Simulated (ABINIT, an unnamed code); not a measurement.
# CdF2 (Fm-3m): G0W0 with ABINIT, start to end, part 2 of 3

Aim: the G0W0 gap of CdF2 (Fm-3m) on PBE, step by step.

ABINIT 10.8.3; PBE and many-body steps on it, plane waves. Known limits of the many-body steps: not at the basis limit; d shell near the gap, gap tends to lie low; no spin-orbit coupling; coarse k mesh.

So far. Step 2 (Ground state): The gap is indirect, with the least direct gap 0.48 eV higher.

### Step 3. Bands along the symmetry lines

Level of this step: DFT, PBE, plane waves, norm-conserving pseudopotentials (ABINIT).

The cheap functional maps the bands first; the places of the edges decide which points the dearer methods must see.

run.abi reads:

```
acell 3*1.0 Angstrom
rprim 
  0.000000000000 2.694000000000 2.694000000000
  2.694000000000 -0.000000000000 2.694000000000
  2.694000000000 2.694000000000 -0.000000000000
ntypat 2
znucl 48 9
natom 3
typat 1 2 2
xred 
  0.000000000000 0.000000000000 0.000000000000
  0.250000000000 0.250000000000 0.250000000000
  0.750000000000 0.750000000000 0.750000000000
pp_dirpath "pseudos"
pseudos "Cd.upf, F.upf"
ecut 47
iscf -2
irdden 1
kptopt 0
nkpt 50
kpt 
  0.00000000 0.00000000 0.00000000
  0.06250000 0.00000000 0.06250000
  0.12500000 0.00000000 0.12500000
  0.18750000 0.00000000 0.18750000
  0.25000000 0.00000000 0.25000000
  0.31250000 0.00000000 0.31250000
  0.37500000 0.00000000 0.37500000
  0.43750000 0.00000000 0.43750000
  0.50000000 0.00000000 0.50000000
  0.51562500 0.03125000 0.51562500
  0.53125000 0.06250000 0.53125000
  0.54687500 0.09375000 0.54687500
  0.56250000 0.12500000 0.56250000
  0.57812500 0.15625000 0.57812500
  0.59375000 0.18750000 0.59375000
  0.60937500 0.21875000 0.60937500
  0.62500000 0.25000000 0.62500000
  0.37500000 0.37500000 0.75000000
  0.32812500 0.32812500 0.65625000
  0.28125000 0.28125000 0.56250000
  0.23437500 0.23437500 0.46875000
  0.18750000 0.18750000 0.37500000
  0.14062500 0.14062500 0.28125000
  0.09375000 0.09375000 0.18750000
  0.04687500 0.04687500 0.09375000
  0.00000000 0.00000000 0.00000000
  0.06250000 0.06250000 0.06250000
  0.12500000 0.12500000 0.12500000
  0.18750000 0.18750000 0.18750000
  0.25000000 0.25000000 0.25000000
  0.31250000 0.31250000 0.31250000
  0.37500000 0.37500000 0.37500000
  0.43750000 0.43750000 0.43750000
  0.50000000 0.50000000 0.50000000
  0.50000000 0.46875000 0.53125000
  0.50000000 0.43750000 0.56250000
  0.50000000 0.40625000 0.59375000
  0.50000000 0.37500000 0.62500000
  0.50000000 0.34375000 0.65625000
  0.50000000 0.31250000 0.68750000
  0.50000000 0.28125000 0.71875000
  0.50000000 0.25000000 0.75000000
  0.50000000 0.21875000 0.71875000
  0.50000000 0.18750000 0.68750000
  0.50000000 0.15625000 0.65625000
  0.50000000 0.12500000 0.62500000
  0.50000000 0.09375000 0.59375000
  0.50000000 0.06250000 0.56250000
  0.50000000 0.03125000 0.53125000
  0.50000000 0.00000000 0.50000000
istwfk *1
nband 24
nbdbuf 2
tolwfr 1e-08
nstep 40
prtwf 0
prtvol 0
indata_prefix "in"
outdata_prefix "out"
tmpdata_prefix "tmp"
```

Launch:

```
$ OMP_NUM_THREADS=1 mpirun -n 4 abinit run.abi > log
```

Numbers of over 12 decimals in the logs are rounded to 6 here.

The log of the run:

```text
.Version 10.8.3 of ABINIT. v10.8.2 released Aug 2026.

 Symmetries : space group Fm -3 m (#225); Bravais cF (face-center cubic)
[... echo of the input left out ...]
== DATASET  1 ==================================================================
-   mpi_nproc: 4, omp_nthreads: 1 (-1 if OMP is not activated)

--- !DatasetInfo
iteration_state: {dtset: 1, }
dimensions: {natom: 3, nkpt: 50, mband: 24, nsppol: 1, nspinor: 1, nspden: 1, mpw: 4092, }
cutoff_energies: {ecut:  47.0, pawecutdg:  -1.0, }
electrons: {nelect:   3.40000000E+01, charge:   0.00000000E+00, occopt:   1.00000000E+00, tsmear:   1.00000000E-02, }

 Real(R)+Recip(G) space primitive vectors, cartesian coordinates (Bohr,Bohr^-1):
 R(1)=  0.0000000  5.0909222  5.0909222  G(1)= -0.0982140  0.0982140  0.0982140
 R(2)=  5.0909222  0.0000000  5.0909222  G(2)=  0.0982140 -0.0982140  0.0982140
 R(3)=  5.0909222  5.0909222  0.0000000  G(3)=  0.0982140  0.0982140 -0.0982140
 Unit cell volume ucvol=  2.6388784E+02 bohr^3
 Angles (23,13,12)=  6.00000000E+01  6.00000000E+01  6.00000000E+01 degrees

 getcut: wavevector=  0.0000  0.0000  0.0000  ngfft=  48  48  48
         ecut(hartree)=     47.000   => boxcut(ratio)=   2.16031

--- Pseudopotential description ------------------------------------------------
- Cd Generated using ONCVPSP code by D. R. Hamann
- 48.00000  20.00000  171031                  znucl, zion, pspdat
12 -101130 2 -1 1368                          pspcod,pspxc,lmax,lloc,mmax
     nproj     2     2     2
  pspatm : epsatm=   23.16453630
         --- l  ekb(1:nproj) -->
             0   51.917189    3.534234
             1    8.636196    1.282240
             2    0.687672   -0.678465
 pspatm: atomic psp has been read  and splines computed

- F Generated using ONCVPSP code by D. R. Hamann
-  9.00000   7.00000  171031                  znucl, zion, pspdat
12 -101130 2 -1 832                           pspcod,pspxc,lmax,lloc,mmax
     nproj     2     2     1
  pspatm : epsatm=    4.87625608
         --- l  ekb(1:nproj) -->
[...]
2   -2.441503
 pspatm: atomic psp has been read  and splines computed

--------------------------------------------------------------------------------

================================================================================
 prteigrs : about to open file out_EIG
 Non-SCF case, kpt    1 (  0.00000  0.00000  0.00000), residuals and eigenvalues=
  3.62E-09  1.81E-09  3.35E-09  6.19E-09  2.01E-09  4.78E-09  2.07E-09  4.45E-09
  6.24E-09  5.89E-09  2.06E-09  4.32E-09  7.03E-09  6.90E-09  7.38E-09  5.66E-09
  4.69E-09  5.51E-09  1.30E-09  3.34E-09  6.62E-09  4.59E-09  1.26E-06  2.56E-06
 -3.5024E+00 -2.0727E+00 -2.0727E+00 -2.0727E+00 -6.4666E-01 -6.0621E-01
 -9.0304E-02 -9.0304E-02 -9.0304E-02 -4.6198E-02 -4.6198E-02  7.9483E-02
  7.9483E-02  7.9483E-02  9.7004E-02  9.7004E-02  9.7004E-02  2.3002E-01
[...]
Non-SCF case, kpt    2 (  0.06250  0.00000  0.06250), residuals and eigenvalues=
[...]
Non-SCF case, kpt    3 (  0.12500  0.00000  0.12500), residuals and eigenvalues=
[...]
Non-SCF case, kpt   49 (  0.50000  0.03125  0.53125), residuals and eigenvalues=
[...]
Non-SCF case, kpt   50 (  0.50000  0.00000  0.50000), residuals and eigenvalues=
[...]
7.1731E-03  7.1731E-03  9.6579E-02  1.1195E-01  1.1195E-01  4.1054E-01
  4.7198E-01  5.5489E-01  6.4064E-01  6.4064E-01  8.3174E-01  8.9012E-01

--- !ResultsGS
iteration_state: {dtset: 1, }
comment   : Summary of ground state results
lattice_vectors:
- [  0.0000000,   5.0909222,   5.0909222, ]
- [  5.0909222,  -0.0000000,   5.0909222, ]
- [  5.0909222,   5.0909222,  -0.0000000, ]
lattice_lengths: [   7.19965,    7.19965,    7.19965, ]
lattice_angles: [ 60.000,  60.000,  60.000, ] # degrees, (23, 13, 12)
lattice_volume:   2.6388784E+02
convergence: {deltae:  0.000E+00, res2:  0.000E+00, residm:  9.995E-09, diffor:  0.000E+00, }
etotal    :  -2.24713089E+02
entropy   :   0.00000000E+00
fermie    :   1.14494563E-01
cartesian_stress_tensor: null
pressure_GPa: null
xred      :
- [  0.0000E+00,   0.0000E+00,   0.0000E+00, Cd]
- [  2.5000E-01,   2.5000E-01,   2.5000E-01,  F]
- [  7.5000E-01,   7.5000E-01,   7.5000E-01,  F]
cartesian_forces: null
force_length_stats: {min: null, max: null, mean: null, }

 Integrated electronic density in atomic spheres:
 ------------------------------------------------
 Atom  Sphere_radius  Integrated_density
[...]
================================================================================

 ----iterations are completed or convergence reached----

 Mean square residual over all n,k,spin=   43.580E-10; max=  99.950E-10
 reduced coordinates (array xred) for    3 atoms
[...]
0.250000000000      0.250000000000      0.250000000000
       0.750000000000      0.750000000000      0.750000000000

 cartesian coordinates (angstrom) at end:
    1      0.000000     0.000000     0.000000
    2      1.347000     1.347000     1.347000
    3      4.041000     4.041000     4.041000
 length scales=  1.889726125908  1.889726125908  1.889726125908 bohr
              =  1.000000000000  1.000000000000  1.000000000000 angstroms
 prteigrs : about to open file out_EIG
 Eigenvalues (hartree) for nkpt=  50  k points:
 kpt#   1, nband= 24, wtk=  1.00000, kpt=  0.0000  0.0000  0.0000 (reduced coord)
[...]
kpt#   2, nband= 24, wtk=  1.00000, kpt=  0.0625  0.0000  0.0625 (reduced coord)
[...]
kpt#   3, nband= 24, wtk=  1.00000, kpt=  0.1250  0.0000  0.1250 (reduced coord)
[...]
kpt#  49, nband= 24, wtk=  1.00000, kpt=  0.5000  0.0313  0.5313 (reduced coord)
[...]
kpt#  50, nband= 24, wtk=  1.00000, kpt=  0.5000  0.0000  0.5000 (reduced coord)
[...]
-0.05535   -0.04199   -0.03565    0.00218    0.00717    0.00717    0.09658    0.11195
   0.11195    0.41054    0.47198    0.55489    0.64064    0.64064    0.83174    0.89012

== END DATASET(S) ==============================================================
================================================================================

 -outvars: echo values of variables after computation  --------
            nband          24
             nkpt          50
          spgroup         225
 [... the other variables as echoed above ...]

 Calculation completed.
```

Numbers from this step:

```
gap                        : 3.124 eV
k of the valence top       : 0.5, 0.25, 0.75
k of the conduction bottom : 0, 0, 0
least direct gap           : 3.620 eV
```

The gap is 3.124 eV, −0.020 eV from the run before at this level.

Electronic bands along the path, in eV, zero at the top of the highest filled band:

```csv
point,band 14,band 15,band 16,band 17,band 18,band 19,band 20,band 21
Γ,-0.97,-0.50,-0.50,-0.50,3.12,12.74,12.74,12.74
X,-2.94,-0.51,-0.09,-0.09,8.04,9.71,11.96,14.30
U,-2.30,-0.95,-0.35,-0.20,7.99,10.79,11.16,14.50
jump to K,-2.30,-0.95,-0.35,-0.20,7.99,10.79,11.16,14.50
Γ,-0.97,-0.50,-0.50,-0.50,3.12,12.74,12.74,12.74
L,-1.83,-1.83,-0.39,-0.39,7.20,9.18,14.53,14.53
W,-1.52,-1.52,-0.60,0.00,8.10,11.53,11.72,11.72
X,-2.94,-0.51,-0.09,-0.09,8.04,9.71,11.96,14.30
```

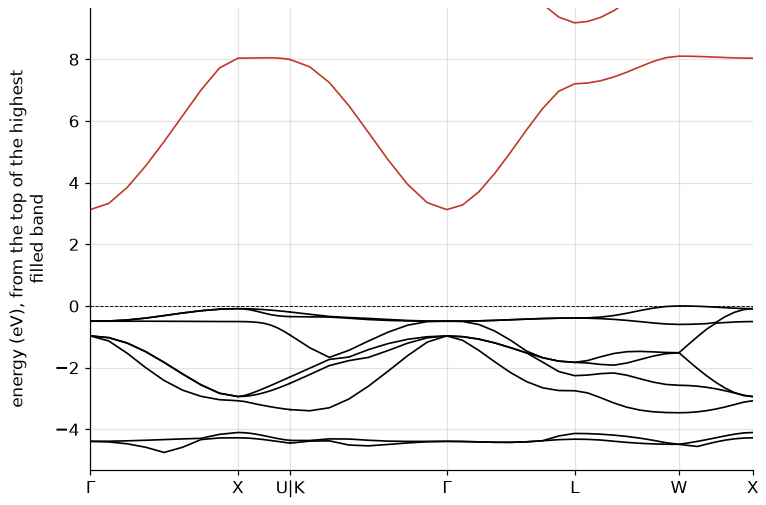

Electronic bands along the path; lines of filled and empty bands in two colours.

### Step 4. Empty states on the mesh, 4×4×4 mesh, 141 bands

The sums over transitions need many empty states on a uniform mesh; this step solves for them.

run.abi reads:

```
acell 3*1.0 Angstrom
rprim 
  0.000000000000 2.694000000000 2.694000000000
  2.694000000000 -0.000000000000 2.694000000000
  2.694000000000 2.694000000000 -0.000000000000
ntypat 2
znucl 48 9
natom 3
typat 1 2 2
xred 
  0.000000000000 0.000000000000 0.000000000000
  0.250000000000 0.250000000000 0.250000000000
  0.750000000000 0.750000000000 0.750000000000
pp_dirpath "pseudos"
pseudos "Cd.upf, F.upf"
ecut 47
ngkpt 4 4 4
nshiftk 1
shiftk 0 0 0
kptopt 1
chksymbreak 0
irdden 1
istwfk *1
nband 141
prtvol 0
optdriver 6
gwr_task "HDIAGO"
paral_kgb 0
occopt 1
indata_prefix "in"
outdata_prefix "out"
tmpdata_prefix "tmp"
```

The log of the run:

```text
[banner, memory and clock lines left out]
.Version 10.8.3 of ABINIT. v10.8.2 released Aug 2026.

 Symmetries : space group Fm -3 m (#225); Bravais cF (face-center cubic)
[... echo of the input left out ...]
== DATASET  1 ==================================================================
-   mpi_nproc: 4, omp_nthreads: 1 (-1 if OMP is not activated)

--- !DatasetInfo
iteration_state: {dtset: 1, }
dimensions: {natom: 3, nkpt: 8, mband: 141, nsppol: 1, nspinor: 1, nspden: 1, mpw: 4092, }
cutoff_energies: {ecut:  47.0, pawecutdg:  -1.0, }
electrons: {nelect:   3.40000000E+01, charge:   0.00000000E+00, occopt:   1.00000000E+00, tsmear:   1.00000000E-02, }

.Using double precision arithmetic; gwpc =  8

- Reading GS density from: in_DEN

--- Pseudopotential description ------------------------------------------------
- Cd Generated using ONCVPSP code by D. R. Hamann
- 48.00000  20.00000  171031                  znucl, zion, pspdat
12 -101130 2 -1 1368                          pspcod,pspxc,lmax,lloc,mmax
     nproj     2     2     2
  pspatm : epsatm=   23.16453630
         --- l  ekb(1:nproj) -->
             0   51.917189    3.534234
             1    8.636196    1.282240
             2    0.687672   -0.678465
 pspatm: atomic psp has been read  and splines computed

- F Generated using ONCVPSP code by D. R. Hamann
-  9.00000   7.00000  171031                  znucl, zion, pspdat
12 -101130 2 -1 832                           pspcod,pspxc,lmax,lloc,mmax
     nproj     2     2     1
  pspatm : epsatm=    4.87625608
         --- l  ekb(1:nproj) -->
             0    6.519403    1.070094
             1   -3.955629   -1.291931
             2   -2.441503
 pspatm: atomic psp has been read  and splines computed

   1.11917965E+03                                ecore*ucvol(ha*bohr**3)

 Total charge density [el/Bohr^3]
)     Maximum=    2.5481E+00  at reduced coord.    0.1042    0.9375    0.9583
)     Minimum=    9.5768E-04  at reduced coord.    0.5000    0.5000    0.5000
   Integrated=    3.4000E+01

 === KS gaps after direct diagonalization ===
 Indirect band gap semiconductor
 Fundamental gap:     3.124 (eV)
   VBM:     3.135 (eV) at k: [-2.5000E-01,  5.0000E-01,  2.5000E-01]
   CBM:     6.259 (eV) at k: [ 0.0000E+00,  0.0000E+00,  0.0000E+00]
 Direct gap:         3.619 (eV) at k: [ 0.0000E+00,  0.0000E+00,  0.0000E+00]

== END DATASET(S) ==============================================================

 -outvars: echo values of variables after computation  --------
           etotal      0.0000000000E+00
            nband         141
             nkpt           8
          spgroup         225
 [... the other variables as echoed above ...]

 Calculation completed.
```

This step gave:

```yaml
gap: 3.124 eV
k_of_the_valence_top: -0.25, 0.5, 0.25
k_of_the_conduction_bottom: 0, 0, 0
least_direct_gap: 3.619 eV
k_points_computed: 8
lowest_point_of_the_top_converged_band_above_the_valence_top: 112.1025 eV
```

On this mesh the gap is 3.124 eV.

### Step 5. Screening, 4×4×4 mesh, 133 bands, screening to 217.7 eV

The RPA dielectric matrix is built and inverted for each q.

This step: RPA screening on PBE, plane waves, norm-conserving pseudopotentials.

Changes to run.abi since step 4:

```diff
@@ -21,10 +21,11 @@
 chksymbreak 0
-irdden 1
 istwfk *1
-nband 141
-prtvol 0
-optdriver 6
-gwr_task "HDIAGO"
-paral_kgb 0
 occopt 1
+irdwfk 1
+optdriver 3
+nband 133
+ecuteps 8
+inclvkb 2
+awtr 1
+symchi 1
 indata_prefix "in"
```

The log of the run:

```text
.Version 10.8.3 of ABINIT. v10.8.2 released Aug 2026.

 Symmetries : space group Fm -3 m (#225); Bravais cF (face-center cubic)
[... echo of the input left out ...]
== DATASET  1 ==================================================================
-   mpi_nproc: 4, omp_nthreads: 1 (-1 if OMP is not activated)

--- !DatasetInfo
iteration_state: {dtset: 1, }
dimensions: {natom: 3, nkpt: 8, mband: 133, nsppol: 1, nspinor: 1, nspden: 1, mpw: 4092, }
cutoff_energies: {ecut:  47.0, pawecutdg:  -1.0, }
electrons: {nelect:   3.40000000E+01, charge:   0.00000000E+00, occopt:   1.00000000E+00, tsmear:   1.00000000E-02, }

 SCREENING: Calculation of the susceptibility and dielectric matrices

 Based on a program developped by R.W. Godby, V. Olevano, G. Onida, and L. Reining.
 Incorporated in ABINIT by V. Olevano, G.-M. Rignanese, and M. Torrent.
.Using double precision arithmetic ; gwpc =  8

[... cell and pseudopotentials left out ...]
--------------------------------------------------------------------------------

 ==== K-mesh for the wavefunctions ====
 Number of points in the irreducible wedge :     8
[... list of points left out ...]
 Together with 48 symmetry operations and time-reversal symmetry
 yields    64 points in the full Brillouin Zone.

 ==== Q-mesh for the screening function ====
 Number of points in the irreducible wedge :     8
[... list of points left out ...]
 Together with 48 symmetry operations and time-reversal symmetry
 yields    64 points in the full Brillouin Zone.

 setmesh: FFT mesh size selected  =    32x   32x   32
          total number of points  =        32768

 vcoul_init : cutoff-mode = AUXILIARY_FUNCTION
 q-points for optical limit:   1
     1)      0.000010    0.000020    0.000030

- screening: taking advantage of time-reversal symmetry
- Maximum band index for partially occupied states nbvw = 17
- Remaining bands to be divided among processors   nbcw = 116
- Number of bands treated by each node ~29

 Number of electrons calculated from density =   34.0000; Expected =   34.0000
 average of density, n =  0.128843
 r_s =    1.2282
 omega_plasma =   34.6246 [eV]

 calculating chi0 at frequencies [eV] :
  1    0.000000E+00    0.000000E+00
  2    0.000000E+00    3.462465E+01

--------------------------------------------------------------------------------
  q-point number  1        q = ( 0.000000, 0.000000, 0.000000) [r.l.u.]
--------------------------------------------------------------------------------
[... chi0 elements left out ...]
 For q-point:  0.000010 0.000020 0.000030
  dielectric constant =   2.7425
  dielectric constant without local fields =   2.9178

  Average fulfillment of the sum rule on Im[epsilon] for q-point    1 :     66.92  [%]
[... wings left out ...]
  q-point number  2        q = ( 0.250000, 0.000000, 0.000000) [r.l.u.]
--------------------------------------------------------------------------------
[... chi0 elements left out ...]
  Average fulfillment of the sum rule on Im[epsilon] for q-point    2 :     79.14  [%]

 [... 6 further q-points ...]
```

This step gave:

```
ε∞ with local fields, on this mesh, along the program's q direction : 2.743
the same without local fields                                       : 2.918
plasma frequency                                                    : 34.62 eV
plane waves in the screening matrix                                 : 283
```

Local fields lower ε∞ by 6 %. On a Γ-centred mesh this coarse the value itself is usually too large, while a short band sum pulls it down.

[end of part 2 of 3]

[Paths, hosts, dates, memory and timing lines, banners, echoed tables and standing remarks are left out of the program output.]

[Logs are printed without paths, hosts, clocks, repeated set-up lines and the standing remarks that a program may print on its own settings, such as how far it seeks lower states.]

[Runs of the session that timed out or met a known fault of the program may be left out.]

[Hosts, paths, dates, database ids (printed as entryN), source tags and the programs' standing remarks are cut or masked in the printed files.]

[G0W0 gaps are taken among the corrected bands and points alone; a level outside them can change the order at an edge.]

[Where the unnamed code stands beside ABINIT at settings called matched, ABINIT's density can come from a denser mesh and the files from another edition; pairs whose starting gaps differed by over 0.03 eV were left out, so agreement reads better than it is.]
